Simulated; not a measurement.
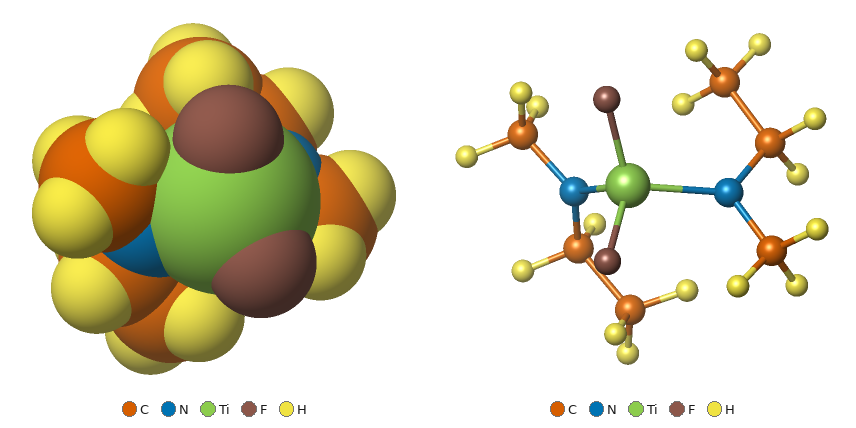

Two views of one molecule.

Charge 0, singlet. The computed structure is the end point of a PBE-D4/def2-SVP optimisation. No frequency run is at hand to confirm it as a minimum.

**What is the molecular formula?**

C₆H₁₆F₂N₂Ti, 27 atoms: 6 carbon, 16 hydrogen, 2 fluorine, 2 nitrogen and 1 titanium.

**Count the bonded pairs by element.**

16 C–H, 4 C–N, 2 C–C, 2 N–Ti, 2 F–Ti.

**What is its SMILES?**

CC[N](C)[Ti]([F])([F])[N](C)CC

Timing: the run behind this (27 atoms in its input) took 69 s (wall time) on one NVIDIA H100 GPU, with 11 threads of AMD EPYC 7R13. The host was shared with other jobs. The program was a development build.
